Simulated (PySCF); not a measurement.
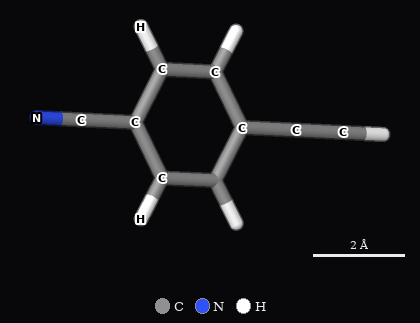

Figure 1. The input geometry (stick view, seen at a tilt).

C9H5N: spin–spin coupling calculation

System: C9H5N (4-ethynylbenzonitrile), SMILES C#Cc1ccc(C#N)cc1.
Method: PBE0/6-311G** indirect spin-spin coupling, non-relativistic, gas phase (PySCF 2.14.0).

The geometry comes from this level: GFN2-xTB.

**Input**
```
{"job": {"kind": "j", "xc": "PBE0", "basis": "6-311G**"}, "charge": 0, "multiplicity": 1}
C      3.647037     0.128514     0.318356
C      2.451581     0.088425     0.213788
C      1.043128     0.038869     0.089811
C      0.249217     0.997332     0.724433
C     -1.123065     0.949209     0.605093
C     -1.719641    -0.061163    -0.152645
C     -3.126324    -0.109557    -0.277167
N     -4.267923    -0.146982    -0.378009
C     -0.929557    -1.021763    -0.788114
C      0.442284    -0.971036    -0.665590
H      4.691731     0.163618     0.410314
H      0.719601     1.775114     1.307636
H     -1.743447     1.686167     1.094020
H     -1.400759    -1.799179    -1.371457
H      1.061722    -1.709578    -1.152381
```

The first line tells a small driver script what to run in PySCF; the rest is the geometry in Å.

Launched with:
```bash
OMP_NUM_THREADS=1 python <driver script> task.json out
```

**Output**
```
coarse grid: 13936 points
cycle   1  E = -400.1941876825  dE =  1.916e+00  |g| = 4.970e-01  |ddm| = 4.144e+00
cycle   2  E = -400.0735466015  dE =  1.206e-01  |g| = 9.088e-01  |ddm| = 1.618e+00
cycle   3  E = -400.2493164313  dE = -1.758e-01  |g| = 1.824e-01  |ddm| = 1.046e+00
cycle   4  E = -400.2568247713  dE = -7.508e-03  |g| = 3.995e-02  |ddm| = 1.678e-01
cycle   5  E = -400.2571335775  dE = -3.088e-04  |g| = 1.749e-02  |ddm| = 5.674e-02
cycle   6  E = -400.2572037028  dE = -7.013e-05  |g| = 5.667e-03  |ddm| = 1.716e-02
cycle   7  E = -400.2572111622  dE = -7.459e-06  |g| = 2.138e-03  |ddm| = 5.814e-03
final grid: 138728 points
cycle   8  E = -400.2446799345  dE = -3.086e-05  |g| = 7.724e-03  |ddm| = 5.630e-02
cycle   9  E = -400.2446489070  dE =  3.103e-05  |g| = 1.336e-02  |ddm| = 1.670e-02
cycle  10  E = -400.2446935102  dE = -4.460e-05  |g| = 2.993e-03  |ddm| = 1.048e-02
cycle  11  E = -400.2446956356  dE = -2.125e-06  |g| = 4.605e-04  |ddm| = 2.364e-03
cycle  12  E = -400.2446956844  dE = -4.878e-08  |g| = 1.347e-04  |ddm| = 6.343e-04
cycle  13  E = -400.2446956875  dE = -3.080e-09  |g| = 8.578e-05  |ddm| = 1.768e-04
cycle  14  E = -400.2446956891  dE = -1.589e-09  |g| = 2.345e-05  |ddm| = 7.472e-05
cycle  15  E = -400.2446956892  dE = -1.108e-10  |g| = 6.625e-06  |ddm| = 2.787e-05
```

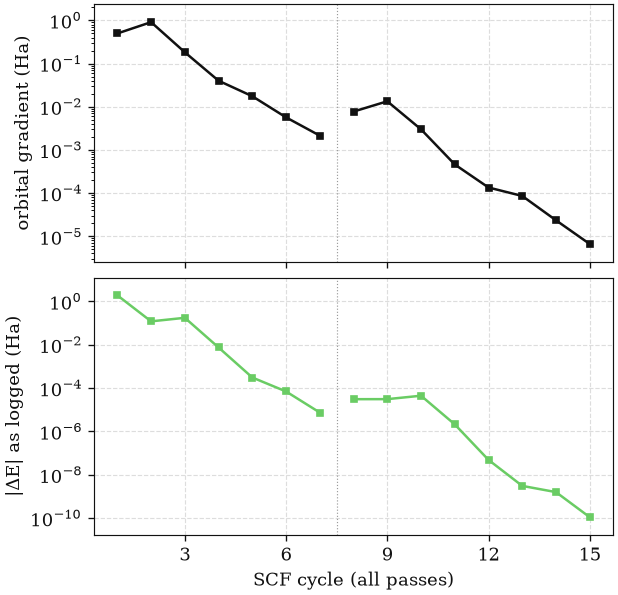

Figure 2. Convergence of the self-consistent field: orbital gradient and size of the energy change against the SCF cycle. The dotted line marks the change from a coarse to the final integration grid. The first 7 cycles use a coarse grid, the final grid takes over at cycle 8, and the field converges after 15 cycles in all.

```
converged SCF energy = -400.2446956892

Indirect spin-spin couplings (Hz)
  i      j    bonds     total        FC       PSO       DSO        SD
  0 C   10 H    1    238.654   239.657    -1.460     0.457         -
  0 C   11 H    4     -0.570    -0.393    -0.079    -0.099         -
  0 C   12 H    5      0.520     0.535     0.225    -0.240         -
  0 C   13 H    5      0.518     0.534     0.225    -0.240         -
  0 C   14 H    4     -0.573    -0.393    -0.082    -0.098         -
  1 C   10 H    2     47.426    43.074     5.530    -1.178         -
  1 C   11 H    3      5.799     5.697    -0.058     0.161         -
  1 C   12 H    4      0.217     0.218     0.266    -0.267         -
  1 C   13 H    4      0.213     0.215     0.266    -0.267         -
  1 C   14 H    3      5.806     5.703    -0.059     0.162         -
  2 C   10 H    3      4.791     4.941     0.285    -0.435         -
  2 C   11 H    2     -0.629     0.489    -0.915    -0.203         -
  2 C   12 H    3      7.820     7.979     0.272    -0.431         -
  2 C   13 H    3      7.817     7.976     0.272    -0.431         -
  2 C   14 H    2     -0.635     0.484    -0.916    -0.203         -
  3 C   10 H    4     -2.769    -2.491    -0.024    -0.254         -
  3 C   11 H    1    149.218   148.188     0.070     0.960         -
  3 C   12 H    2      0.116     1.368    -0.945    -0.307         -
  3 C   13 H    4     -1.381    -1.304     0.344    -0.420         -
  3 C   14 H    3      5.817     6.000     0.301    -0.484         -
  4 C   10 H    5      0.513     0.561     0.178    -0.227         -
  4 C   11 H    2      0.542     1.792    -0.947    -0.304         -
  4 C   12 H    1    149.011   148.011     0.043     0.957         -
  4 C   13 H    3      5.839     6.057     0.266    -0.484         -
  4 C   14 H    4     -1.326    -1.254     0.349    -0.421         -
  5 C   10 H    6     -0.779    -0.740     0.154    -0.193         -
  5 C   11 H    3      8.137     8.310     0.256    -0.429         -
  5 C   12 H    2     -0.666     0.416    -0.880    -0.201         -
  5 C   13 H    2     -0.673     0.409    -0.880    -0.202         -
  5 C   14 H    3      8.147     8.319     0.256    -0.429         -
  6 C   10 H    7      0.591     0.603     0.125    -0.137         -
  6 C   11 H    4      0.364     0.360     0.255    -0.250         -
  6 C   12 H    3      5.379     5.260    -0.084     0.203         -
  6 C   13 H    3      5.372     5.254    -0.083     0.202         -
  6 C   14 H    4      0.368     0.364     0.255    -0.250         -
  7 N   12 H    4      0.211     0.099     0.057     0.056         -
  7 N   13 H    4      0.210     0.099     0.054     0.056         -
  8 C   10 H    5      0.510     0.559     0.178    -0.227         -
  8 C   11 H    4     -1.327    -1.255     0.349    -0.421         -
  8 C   12 H    3      5.835     6.053     0.266    -0.484         -
  8 C   13 H    1    148.995   147.995     0.044     0.957         -
  8 C   14 H    2      0.550     1.800    -0.946    -0.305         -
  9 C   10 H    4     -2.776    -2.497    -0.025    -0.254         -
  9 C   11 H    3      5.818     6.001     0.301    -0.484         -
  9 C   12 H    4     -1.379    -1.302     0.344    -0.420         -
  9 C   13 H    2      0.109     1.362    -0.946    -0.307         -
  9 C   14 H    1    149.204   148.173     0.070     0.961         -
 10 H   11 H    5      0.380     0.591     0.465    -0.676         -
 10 H   12 H    6     -0.494    -0.344     0.670    -0.821         -
 10 H   13 H    6     -0.494    -0.344     0.670    -0.820         -
 10 H   14 H    5      0.379     0.590     0.462    -0.673         -
 11 H   12 H    3      7.232     7.417     0.119    -0.305         -
 11 H   13 H    5      0.494     0.813     1.505    -1.824         -
 11 H   14 H    4      0.810     1.143     1.569    -1.902         -
 12 H   13 H    4      0.862     1.198     1.565    -1.901         -
 12 H   14 H    5      0.494     0.813     1.505    -1.824         -
 13 H   14 H    3      7.232     7.418     0.120    -0.305         -
```

**Results in brief**

- outcome: converged
- total energy: −400.244696 hartree
- HOMO: −7.35 eV
- LUMO: −2.06 eV
- dipole moment: 4.22 D
- hardware: 1 CPU thread, shared host
- wall time: 48 s
- peak memory: 0.93 GiB

Settings chosen away from the usual ones: PBE0/6-311G**.

Hardware used: one thread of Arm Neoverse N1. The machine was shared with other jobs.
